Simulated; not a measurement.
# Rb2CdPtC6N6: from a guess to a relaxed structure, part 2 of 3

Aim: relax a trial structure of Rb2CdPtC6N6 and see where it ends.

DFT PBE, scalar-relativistic, plane waves, PAW. The steps go on from the part before.

**4. Rough relaxation on the coarse mesh**

File input.yaml:

```yaml
crystal:
  lattice:
    - [0.0, 5.1785, 5.1785]
    - [5.1785, 0.0, 5.1785]
    - [5.1785, 5.1785, 0.0]
  atoms:
    - { symbol: Rb, position: [0.25, 0.25, 0.25] }
    - { symbol: Rb, position: [0.75, 0.75, 0.75] }
    - { symbol: Cd, position: [0.0, 0.0, 0.0] }
    - { symbol: Pt, position: [0.5, 0.5, 0.5], spin: 1.0 }
    - { symbol: C, position: [0.80679734, 0.19320266, 0.19320266] }
    - { symbol: C, position: [0.19320266, 0.80679734, 0.19320266] }
    - { symbol: C, position: [0.19320266, 0.19320266, 0.80679734] }
    - { symbol: C, position: [0.19320266, 0.80679734, 0.80679734] }
    - { symbol: C, position: [0.80679734, 0.19320266, 0.80679734] }
    - { symbol: C, position: [0.80679734, 0.80679734, 0.19320266] }
    - { symbol: "N", position: [0.69383026, 0.30616974, 0.30616974] }
    - { symbol: "N", position: [0.30616974, 0.69383026, 0.30616974] }
    - { symbol: "N", position: [0.30616974, 0.30616974, 0.69383026] }
    - { symbol: "N", position: [0.30616974, 0.69383026, 0.69383026] }
    - { symbol: "N", position: [0.69383026, 0.30616974, 0.69383026] }
    - { symbol: "N", position: [0.69383026, 0.69383026, 0.30616974] }
basis:
  ecutwfc: 420
kpoints:
  mp_grid: { grid: [4, 4, 4] }
hamiltonian:
  xc: pbe
scf:
  occupations: { method: gaussian, width: 0.1 }
  lower_state_search: "off"
output:
  forces: true
  stress: true
  eigenvalues: true
  populations: true
magnetization:
  spin_polarized: true
relax:
  adjacent_minimum: "off"
  f_tol: 0.04
  max_steps: 70
  cell: { stress_tol: 0.4 }
```

On the command line:

```sh
> dft run input.yaml --threads 1 --pin off --max-ram 2560MiB --backend cpu --events-out ev --progress --plain --runs-dir out
```

Log:

```text
Warning: RAYON_NUM_THREADS=1 ignored (pool sized by the plan → 1); use --threads N
Engine: dft, x86_64-unknown-linux-gnu
Pseudopotentials: kind: paw
Pseudopotential: Rb, paw, valence charge 9, recommended cutoff 420 eV (normal), Rb.paw
Pseudopotential: Cd, paw, valence charge 20, recommended cutoff 420 eV (normal), Cd.paw
Pseudopotential: Pt, paw, valence charge 18, recommended cutoff 420 eV (normal), Pt.paw
Pseudopotential: C, paw, valence charge 4, recommended cutoff 420 eV (normal), C.paw
Pseudopotential: N, paw, valence charge 5, recommended cutoff 420 eV (normal), N.paw
Functional definition: PBE
  parameter kappa = 0.804
  parameter beta = 0.06672455060314922
  exchange = pbe_x(kappa = kappa, mu = beta*pi^2/3)
  correlation = pbe_c(beta = beta)
Crystal: 16 atoms, lattice volume = 277.742 Å³
Basis set: ecut = 420 eV, 5521 PW (Γ), exchange–correlation on 100×100×100 points (8 copies of the dense FFT grid, shifted against one another)
Bands: 72, of which v1, the nominal top of the filled ones, is band 55 counted from 1 (54 counted from 0)
Symmetry: 48 space group operations
Space group: Fm-3m (ITA 225), of the structure as read, at distance tolerance 6.5e-5 Å
Magnetic group: BNS 225.116 (UNI 1618), of the structure as read, at distance tolerance 6.5e-5 Å
k-points: 8 of 64
Non-local potential: Rb, projectors of the file, l = 0: 3, l = 1: 2, l = 2: 2
Non-local potential: Cd, projectors of the file, l = 0: 3, l = 1: 2, l = 2: 2, l = 3: 1
Non-local potential: Pt, projectors of the file, l = 0: 3, l = 1: 2, l = 2: 2, l = 3: 1
Non-local potential: C, projectors of the file, l = 0: 2, l = 1: 2, l = 2: 1
Non-local potential: N, projectors of the file, l = 0: 2, l = 1: 2, l = 2: 1
PAW form: soft (Blöchl's): semilocal exchange-correlation on the pseudo side does not see the compensation charge
PAW one-centre angular grid: Rb, 110 points (default); XC on 64 Gauss nodes
PAW one-centre angular grid: Cd, 590 points (default); XC on 64 Gauss nodes
PAW one-centre angular grid: Pt, 590 points (default); XC on 64 Gauss nodes
PAW one-centre angular grid: C, 110 points (default); XC on 64 Gauss nodes
PAW one-centre angular grid: N, 110 points (default); XC on 64 Gauss nodes
Initial density: superposition of atomic densities (chi_scale 0.1, normalization cell, long waves kept (reshape's long-wave potential 0.08 eV rms))
Starting moments: Σ|m| = 1 μB on 1 of 16 sites
Initial wavefunctions: pseudopotential atomic-orbital guess
Functional: x = pbe(κ = 0.804, μ = 0.2195149727645171), c = pbe(β = 0.06672455060314922)
SCF iter   1: F=—  HF=-31141.511648 eV  |F-HF|=—  |Δ(HF+E_count)|=         —  Δρ=1.03e-1 (↑1.03e-1 ↓8.53e-2)  dr2=2.63e2  dr2_m=4.10e-1  M=0.048 μB ∫|m|=0.324 μB  β_m=0.30  ethr=3.10e-3  ⟨swp⟩=10.4  Hψ=5741  notcnv=0
preconditioner: auto → Resta (q_TF=auto, 2.338 Å⁻¹)  ε∞=3.9  [insulator: Δε(μ)=0.115 eV  Ē_g=11.649 eV  σ=0.100 eV  W_gap=0.55  n_scr=58 (ndim 8)  ℏωp=19.7 eV  f_vac=0.043  D(μ)=9.68/eV (n_scr^D=64)  ε∞_Penn≈3.9]
spin=Collinear: Resta preconditioning applied to the charge; magnetization (m = ρ↑ − ρ↓) channel mixes plain (no charge-response kernel on spin).
SCF iter   2: F=—  HF=-31112.980445 eV  |F-HF|=—  |Δ(HF+E_count)|=    2.85e1  Δρ=4.08e-2 (↑3.68e-2 ↓4.08e-2)  dr2=1.77e1  dr2_m=1.13e-1  M=0.790 μB ∫|m|=0.792 μB  β_m=0.30  ethr=3.10e-3  ⟨swp⟩=4.1  Hψ=3208  notcnv=0  defer=109
preconditioner: auto → Kerker (q_TF=auto, 2.338 Å⁻¹)  [metal: Δε(μ)=0.022 eV  Ē_g=12.778 eV  σ=0.100 eV  W_gap=0.12  n_scr=58 (ndim 8)  ℏωp=21.1 eV  f_vac=0.058  D(μ)=9.00/eV (n_scr^D=58)]
spin=Collinear: Kerker preconditioning applied to the charge; magnetization (m = ρ↑ − ρ↓) channel mixes plain (no charge-response kernel on spin).
SCF iter   3: F=—  HF=-31110.310360 eV  |F-HF|=—  |Δ(HF+E_count)|=    2.67e0  Δρ=2.84e-2 (↑2.84e-2 ↓2.46e-2)  dr2=6.20e0  dr2_m=2.42e-1  M=1.514 μB ∫|m|=1.519 μB  β_m=1.00  ethr=3.10e-3  ⟨swp⟩=2.2  Hψ=2258  notcnv=0  defer=140
SCF iter   4: F=—  HF=-31109.752589 eV  |F-HF|=—  |Δ(HF+E_count)|=   5.58e-1  Δρ=4.39e-2 (↑4.39e-2 ↓1.76e-2)  dr2=2.14e1  dr2_m=5.46e-1  M=0.352 μB ∫|m|=0.393 μB  β_m=0.30  ethr=3.10e-3  ⟨swp⟩=2.9  Hψ=2655  notcnv=0  defer=154
SCF iter   5: F=—  HF=-31108.505517 eV  |F-HF|=—  |Δ(HF+E_count)|=    1.25e0  Δρ=1.45e-2 (↑1.45e-2 ↓6.42e-3)  dr2=1.26e0  dr2_m=1.58e-1  M=1.822 μB ∫|m|=1.856 μB  β_m=1.00  ethr=3.10e-3  ⟨swp⟩=2.9  Hψ=2346  notcnv=0  defer=102
SCF iter   6: F=—  HF=-31108.405084 eV  |F-HF|=—  |Δ(HF+E_count)|=   1.00e-1  Δρ=4.63e-3 (↑4.63e-3 ↓3.89e-3)  dr2=1.55e-1  dr2_m=1.59e-2  M=1.947 μB ∫|m|=2.014 μB  β_m=1.00  ethr=1.15e-3  ⟨swp⟩=2.2  Hψ=1495  notcnv=0  defer=128
SCF iter   7: F=—  HF=-31108.465128 eV  |F-HF|=—  |Δ(HF+E_count)|=   6.00e-2  Δρ=3.31e-3 (↑3.31e-3 ↓1.91e-3)  dr2=1.24e-1  dr2_m=2.33e-3  M=1.978 μB ∫|m|=2.091 μB  β_m=0.30  ethr=1.41e-4  ⟨swp⟩=2.0  Hψ=1970  notcnv=0  defer=131
Mixer restart at iter 7: flushing history
spin-set hold released at iteration 7 (site moments contracting): the magnetisation degrees of freedom join the quasi-Newton model from the next iteration; the mixer history was flushed
SCF iter   8: F=—  HF=-31108.474116 eV  |F-HF|=—  |Δ(HF+E_count)|=   8.99e-3  Δρ=1.84e-3 (↑1.84e-3 ↓1.14e-3)  dr2=3.64e-2  dr2_m=1.11e-3  M=1.970 μB ∫|m|=2.088 μB  β_m=0.49  ethr=1.12e-4  ⟨swp⟩=1.8  Hψ=1112  notcnv=0  defer=133
SCF iter   9: F=—  HF=-31108.496316 eV  |F-HF|=—  |Δ(HF+E_count)|=   2.22e-2  Δρ=6.82e-4 (↑6.44e-4 ↓6.82e-4)  dr2=7.67e-3  dr2_m=2.34e-4  M=1.965 μB ∫|m|=2.098 μB  β_m=0.74  ethr=3.31e-5  ⟨swp⟩=2.5  Hψ=1742  notcnv=0  defer=126
SCF iter  10: F=—  HF=-31108.503778 eV  |F-HF|=—  |Δ(HF+E_count)|=   7.46e-3  Δρ=2.42e-4 (↑2.36e-4 ↓2.42e-4)  dr2=1.82e-3  dr2_m=1.17e-5  M=1.967 μB ∫|m|=2.117 μB  β_m=0.87  ethr=6.97e-6  ⟨swp⟩=2.2  Hψ=1708  notcnv=0  defer=124
SCF iter  11: F=—  HF=-31108.505285 eV  |F-HF|=—  |Δ(HF+E_count)|=   1.51e-3  Δρ=1.93e-4 (↑1.93e-4 ↓1.79e-4)  dr2=4.83e-4  dr2_m=6.99e-6  M=1.967 μB ∫|m|=2.121 μB  β_m=0.83  ethr=1.65e-6  ⟨swp⟩=2.0  Hψ=1646  notcnv=0  defer=124
SCF iter  12: F=—  HF=-31108.505447 eV  |F-HF|=—  |Δ(HF+E_count)|=   1.63e-4  Δρ=1.05e-4 (↑1.05e-4 ↓6.52e-5)  dr2=1.61e-4  dr2_m=5.41e-6  M=1.967 μB ∫|m|=2.121 μB  β_m=0.92  ethr=4.39e-7  ⟨swp⟩=2.0  Hψ=1750  notcnv=0  defer=124
SCF iter  13: F=—  HF=-31108.505442 eV  |F-HF|=—  |Δ(HF+E_count)|=   5.16e-6  Δρ=5.18e-5 (↑4.34e-5 ↓5.18e-5)  dr2=4.73e-5  dr2_m=2.43e-7  M=1.967 μB ∫|m|=2.120 μB  β_m=0.94  ethr=1.46e-7  ⟨swp⟩=2.9  Hψ=1982  notcnv=0  defer=124
SCF iter  14: F=—  HF=-31108.505096 eV  |F-HF|=—  |Δ(HF+E_count)|=   3.47e-4  Δρ=3.32e-5 (↑3.32e-5 ↓1.41e-5)  dr2=1.11e-5  dr2_m=4.45e-7  M=1.967 μB ∫|m|=2.119 μB  β_m=0.97  ethr=4.30e-8  ⟨swp⟩=2.0  Hψ=1653  notcnv=0  defer=124
SCF iter  15: F=—  HF=-31108.505094 eV  |F-HF|=—  |Δ(HF+E_count)|=   1.41e-6  Δρ=8.43e-6 (↑8.43e-6 ↓8.29e-6)  dr2=1.07e-6  dr2_m=1.44e-8  M=1.967 μB ∫|m|=2.119 μB  β_m=0.99  ethr=1.01e-8  ⟨swp⟩=2.0  Hψ=1470  notcnv=0  defer=124
SCF iter  16: F=-31108.505095 eV  HF=-31108.505094 eV  |F-HF|=1.28e-7  |Δ(HF+E_count)|=   2.23e-7  Δρ=2.21e-6 (↑2.21e-6 ↓1.75e-6)  dr2=7.16e-8  dr2_m=3.02e-9  M=1.967 μB ∫|m|=2.119 μB  ethr=9.09e-11  ⟨swp⟩=11.5  Hψ=6398  notcnv=0
SCF 1 converged in 16 iterations: F = -31108.505095 eV  dr2 = 7.16e-8
relax step   1: F+E_penalty+E_count = -31108.50509460 eV  Δ(F+E_penalty+E_count) = +0.000e0 eV  max|allowed force component| = 4.870e0 eV/Å  Δτ_max = 0.0000 Å  P = +23.256 GPa  Ω = 277.742 Å³  (16 SCF iters, dr2 threshold 1.00e-7 eV, accepted)
[... from here on, the SCF cycles and remarks between the steps are left out ...]
relax step   2: F+E_penalty+E_count = -31113.76957579 eV  Δ(F+E_penalty+E_count) = -5.264e0 eV  max|allowed force component| = 7.842e-1 eV/Å  Δτ_max = 0.0778 Å  P = +9.596 GPa  Ω = 320.353 Å³  energy of the carried Pulay correction = -7.876e-2 eV  (9 SCF iters, dr2 threshold 1.60e-6 eV, accepted)
relax step   3: F+E_penalty+E_count = -31115.01755364 eV  Δ(F+E_penalty+E_count) = -1.248e0 eV  max|allowed force component| = 5.581e-1 eV/Å  Δτ_max = 0.0273 Å  P = +2.191 GPa  Ω = 354.189 Å³  energy of the carried Pulay correction = -1.338e-1 eV  (10 SCF iters, dr2 threshold 1.60e-6 eV, accepted)
relax step   4: F+E_penalty+E_count = -31115.15169811 eV  Δ(F+E_penalty+E_count) = -1.341e-1 eV  max|allowed force component| = 1.472e-1 eV/Å  Δτ_max = 0.0247 Å  P = +0.439 GPa  Ω = 367.329 Å³  energy of the carried Pulay correction = -1.536e-1 eV  (7 SCF iters, dr2 threshold 1.60e-6 eV, accepted)
relax step   5: F+E_penalty+E_count = -31115.15586347 eV  Δ(F+E_penalty+E_count) = -4.165e-3 eV  max|allowed force component| = 6.204e-2 eV/Å  Δτ_max = 0.0083 Å  P = -0.046 GPa  Ω = 370.299 Å³  energy of the carried Pulay correction = -1.580e-1 eV  (6 SCF iters, dr2 threshold 1.35e-6 eV, accepted)
relax step   6: F+E_penalty+E_count = -31115.15597961 eV  Δ(F+E_penalty+E_count) = -1.161e-4 eV  max|allowed force component| = 6.857e-3 eV/Å  Δτ_max = 0.0019 Å  P = -0.006 GPa  Ω = 370.403 Å³  energy of the carried Pulay correction = -1.582e-1 eV  (5 SCF iters, dr2 threshold 2.41e-7 eV, accepted)
relax step   7: F+E_penalty+E_count = -31115.76817170 eV  Δ(F+E_penalty+E_count) = -6.122e-1 eV  max|allowed force component| = 2.887e-2 eV/Å  Δτ_max = 0.0000 Å  P = +1.841 GPa  Ω = 370.403 Å³  stress off target by 1.84e0 GPa  SCF on the basis re-selected at this cell (its energy is not comparable with the rows above)  (8 SCF iters)
relax step   8: F+E_penalty+E_count = -31115.83785225 eV  Δ(F+E_penalty+E_count) = -6.968e-2 eV  max|allowed force component| = 3.905e-2 eV/Å  Δτ_max = 0.0102 Å  P = +0.584 GPa  Ω = 382.155 Å³  energy of the carried Pulay correction = -1.960e-2 eV  (7 SCF iters, dr2 threshold 1.60e-6 eV, accepted)
relax step   9: F+E_penalty+E_count = -31115.83788433 eV  Δ(F+E_penalty+E_count) = -3.208e-5 eV  max|allowed force component| = 9.498e-3 eV/Å  Δτ_max = 0.0047 Å  P = +0.040 GPa  Ω = 388.363 Å³  energy of the carried Pulay correction = -3.187e-2 eV  (7 SCF iters, dr2 threshold 8.51e-7 eV, accepted)
relax step  10: F+E_penalty+E_count = -31115.87031866 eV  Δ(F+E_penalty+E_count) = -3.243e-2 eV  max|allowed force component| = 7.702e-3 eV/Å  Δτ_max = 0.0000 Å  P = +0.049 GPa  Ω = 388.363 Å³  stress off target by 4.90e-2 GPa  SCF on the basis re-selected at this cell (its energy is not comparable with the rows above)  (6 SCF iters)
basis re-selected at this cell: Δ(F+E_penalty+E_count) = -3.243e-2 eV, ΔP = +0.009 GPa vs the last step (what re-selecting the basis moved, of the pressure what is left beyond the Pulay correction that the steps carried, after the strain that the cell walked since its last selection, with what the two solves' SCF thresholds leave and, on support functions, any second-order correction that the steps lacked; it is no measure of the basis error at this ecutwfc). The dense FFT grid was sized anew with the basis: this SCF ran on 60×60×60 points, the steps before it on 54×54×54, so part of this shift can come from that change (see relax.cell in the input reference). This SCF's stress stands 4.90e-2 GPa from its target on what of the cell is left free (relax.cell.stress_tol is 4.00e-1 GPa) and its largest allowed force component is 7.70e-3 eV/Å (relax.f_tol is 4.00e-2 eV/Å): within both
SCF converged after 6 iterations
Magnetization: 2.0000 μB (56.0000 up, 54.0000 down)
Absolute magnetization: 2.2283 μB (∫|ρ↑−ρ↓|, with the PAW one-centre terms)
Spin contamination: 0.0047 ħ² per cell (⟨S²⟩ above its minimum at these occupations)
Per-site moments (μB) at R_I (Å): [(-6.657404529109354e-5, 1.7008470473321862), (-6.657404529102606e-5, 1.7008470473321862), (0.007484863063108114, 0.9944485832509918), (1.2286127178655424, 0.910899036774111), (0.004698587754894925, 0.4833432078162995), (0.004698587754894906, 0.4833432078162995), (0.00469858775489494, 0.48334320781629936), (0.004698587754894932, 0.48334320781629936), (0.004698587754894894, 0.48334320781629936), (0.004698587754894922, 0.48334320781629897), (0.0508523366751215, 0.4833432078162995), (0.05085233667512147, 0.4833432078162995), (0.0508523366751215, 0.48334320781629936), (0.05085233667512147, 0.48334320781629936), (0.05085233667512142, 0.48334320781629936), (0.05085233667512133, 0.48334320781629897)]
Free energy (F): -31115.870319 eV
Harris-Foulkes:  -31115.870319 eV  (|F-HF|=1.17e-9)
Internal energy: -31115.870319 eV  (E = F + TS)
E sigma→0 (E₀):  -31115.870319 eV
Fermi energy:    3.986092 eV
--- Per-component energies (eV) ---
  E_band       = -1576.099166
  E_kinetic    = 2798.136090
  E_local      = -14042.405125  (includes V_loc(G=0)·N_el)
  E_nonlocal   = 1038.164746
  E_hartree    = 5633.914713
  E_xc         = -1325.472060
  E_vxc        = -1580.877143  (∫ρ·V_xc dr)
  E_paw        = -20132.726991  (= ΣΔE_a)
  E_vpaw       = -1056.949790  (= ΣTr[D̂ρ^β])
  E_aug_tail   = 0.000780  (compensation charges beyond the density's cutoff)
  E_ewald      = -5085.482471
  E_smearing   = -0.000000  (= −TS)
  E_closure    = -0.000000  (closes the sum)
  Σ components = -31115.870319   (vs F -31115.870319, Δ=0.00e0)
--- Forces (eV/Å), atoms counted from 1 ---
  atom   1  Rb     0.00000000     0.00000000     0.00000000
  atom   2  Rb    -0.00000000    -0.00000000    -0.00000000
  atom   3  Cd    -0.00000000    -0.00000000     0.00000000
  atom   4  Pt     0.00000000     0.00000000     0.00000000
  atom   5  C     -0.00535372     0.00000000     0.00000000
  atom   6  C      0.00000000    -0.00535372     0.00000000
  atom   7  C      0.00000000     0.00000000    -0.00535372
  atom   8  C      0.00535372    -0.00000000    -0.00000000
  atom   9  C     -0.00000000     0.00535372    -0.00000000
  atom  10  C     -0.00000000    -0.00000000     0.00535372
  atom  11  N      0.00770218     0.00000000    -0.00000000
  atom  12  N     -0.00000000     0.00770218     0.00000000
  atom  13  N      0.00000000     0.00000000     0.00770218
  atom  14  N     -0.00770218     0.00000000     0.00000000
  atom  15  N     -0.00000000    -0.00770218    -0.00000000
  atom  16  N     -0.00000000    -0.00000000    -0.00770218
  max |Σ_I F_I| component: 4.34e-18 eV/Å
--- Stress (GPa, compression-positive) ---
        0.049002      -0.000000      -0.000000
       -0.000000       0.049002      -0.000000
       -0.000000       0.000000       0.049002
  P = ⅓ Tr σ = 0.0490 GPa (0.490 kbar)
--- Band table (eV; the first three rows and the last of 16) ---
  k-point 0 ↑: bands = ["-98.5806", "-95.8175", "-59.6649", "-59.6649", "-59.6649", "-50.1448", "-50.1448", "-50.1448", "-25.2106", "-25.2102", "-15.3406", "-15.1959", "-15.1959", "-15.1959", "-15.1819", "-15.1819", "-9.2519", "-9.2519", "-9.2519", "-9.2441", "-9.2441", "-9.2441", "-6.0984", "-5.5374", "-5.5374", "-4.7336", "-4.7336", "-4.6226", "-4.6226", "-4.6226", "-4.2630", "-4.2630", "-4.2630", "-3.4584", "-2.2506", "-2.2506", "-2.2506", "-1.4213", "-1.4213", "-1.4213", "-1.2835", "-1.2835", "-1.2835", "-1.1047", "-1.1047", "-1.1047", "-0.9606", "-0.9606", "-0.9606", "0.4012", "0.4012", "0.5997", "0.5997", "0.5997", "3.4825", "3.4825", "5.0338", "6.1459", "6.1459", "6.1459", "6.1794", "6.1794", "6.1794", "6.7944", "7.1827", "7.1827", "7.1827", "7.3493", "7.3493", "7.9155", "8.2232", "8.2232"]
[... 3 lines left out ...]
--- Relaxed structure (8 steps of the walk, 8 accepted, 2 SCFs on fresh bases) ---
  F+E_penalty+E_count = -31115.87031866 eV   max|allowed force component| = 7.702e-3 eV/Å   (the final SCF, on the basis selected at the relaxed cell)
  cell:  # Å, volume = 388.3631 Å³
    - [3.077127020094457e-33, 5.790765643251884, 5.790765643251884]
    - [5.790765643251884, 3.4959029023408535e-33, 5.790765643251884]
    - [5.790765643251884, 5.790765643251884, 4.0253439059875155e-33]
  atoms:
    - { symbol: Rb, position: [0.25, 0.25, 0.25] }
    - { symbol: Rb, position: [0.75, 0.75, 0.75] }
    - { symbol: Cd, position: [-1.8712092143649873e-19, 8.898057802574731e-20, -8.374642637717671e-20] }
    - { symbol: Pt, position: [0.5, 0.5, 0.5] }
    - { symbol: C, position: [0.7918423406536774, 0.20815765934632258, 0.20815765934632258] }
    - { symbol: C, position: [0.20815765934632258, 0.7918423406536774, 0.20815765934632258] }
    - { symbol: C, position: [0.20815765934632263, 0.20815765934632263, 0.7918423406536774] }
    - { symbol: C, position: [0.20815765934632258, 0.7918423406536774, 0.7918423406536774] }
    - { symbol: C, position: [0.7918423406536774, 0.20815765934632258, 0.7918423406536774] }
    - { symbol: C, position: [0.7918423406536774, 0.7918423406536774, 0.20815765934632258] }
    - { symbol: N, position: [0.6906690950032379, 0.309330904996762, 0.3093309049967621] }
    - { symbol: N, position: [0.309330904996762, 0.6906690950032379, 0.3093309049967621] }
    - { symbol: N, position: [0.309330904996762, 0.309330904996762, 0.6906690950032379] }
    - { symbol: N, position: [0.30933090499676197, 0.690669095003238, 0.6906690950032379] }
    - { symbol: N, position: [0.690669095003238, 0.30933090499676197, 0.6906690950032379] }
    - { symbol: N, position: [0.690669095003238, 0.690669095003238, 0.30933090499676197] }
--- Löwdin populations: 16 sites ---
  site symbol       q [e]    m [muB]
     0     Rb      8.1347    -0.0009
     1     Rb      8.1347    -0.0009
     2     Cd     18.5550     0.0112
     3     Pt     17.0003     1.2524
     4      C      4.2833    -0.0144
     5      C      4.2833    -0.0144
     6      C      4.2833    -0.0144
     7      C      4.2833    -0.0144
     8      C      4.2833    -0.0144
     9      C      4.2833    -0.0144
    10      N      5.2789     0.1254
    11      N      5.2789     0.1254
    12      N      5.2789     0.1254
    13      N      5.2789     0.1254
    14      N      5.2789     0.1254
    15      N      5.2789     0.1254
  spilling = 0.007294 (of n_electrons = 110.000000)
```

It took 81 s on 1 thread of AMD EPYC 9R45 (Zen 5), shared host; peak memory 0.99 GiB.

The steps of the relaxation:

```csv
step,E - E(step 1) (eV/cell),largest force component (eV/Å),pressure (GPa),volume (Å³)
1,0.0000,4.8705,23.26,277.74
2,-5.2645,0.7842,9.60,320.35
3,-6.5125,0.5581,2.19,354.19
4,-6.6466,0.1472,0.44,367.33
5,-6.6508,0.0620,-0.05,370.30
6,-6.6509,0.0069,-0.01,370.40
7,-7.2631,0.0289,1.84,370.40
8,-7.3328,0.0390,0.58,382.15
9,-7.3328,0.0095,0.04,388.36
10,-7.3652,0.0077,0.05,388.36
```

Step 1 is the start. Steps 7, 10 each repeat the geometry before them on a plane-wave basis chosen anew, so the energy can jump there without any move.

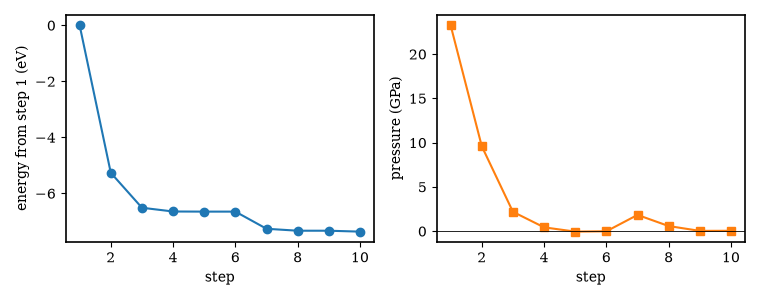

Energy and pressure along the relaxation.

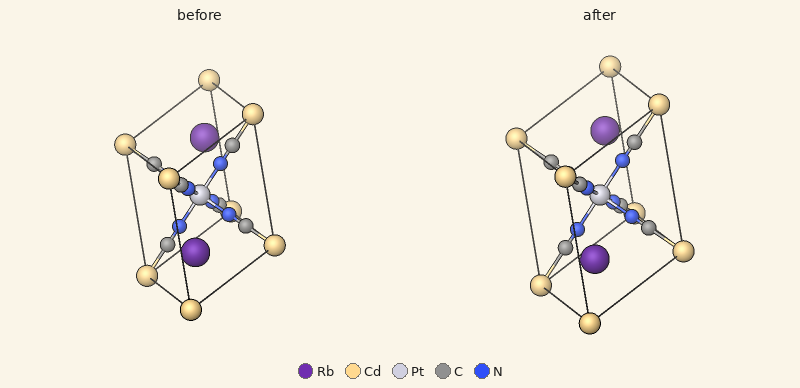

Before and after, at one scale.

|  | before | after | change |
| --- | --- | --- | --- |
| a (Å) | 7.324 | 8.189 | +11.8 % |
| b (Å) | 7.324 | 8.189 | +11.8 % |
| c (Å) | 7.324 | 8.189 | +11.8 % |
| volume (Å³/atom) | 17.36 | 24.27 | +39.8 % |
| shortest distance (Å) | 1.170 | 1.172 | +0.1 % |
| space group (0.01 Å) | Fm-3m | Fm-3m | same |

The run keeps the 48 symmetry operations of the start, so it could not have lowered the symmetry.

By site:

```tsv
atom	moment in the atom's sphere (μB)	Löwdin electrons
Rb1	0.00	8.13
Rb2	0.00	8.13
Cd3	0.01	18.55
Pt4	1.23	17.00
C5	0.00	4.28
C6	0.00	4.28
C7	0.00	4.28
C8	0.00	4.28
C9	0.00	4.28
C10	0.00	4.28
N11	0.05	5.28
N12	0.05	5.28
N13	0.05	5.28
N14	0.05	5.28
N15	0.05	5.28
N16	0.05	5.28
```

The Löwdin counts miss 0.80 of the 110 electrons, which the atomic orbitals do not span, so they are no charges.

(Continued in part 3 of 3.)
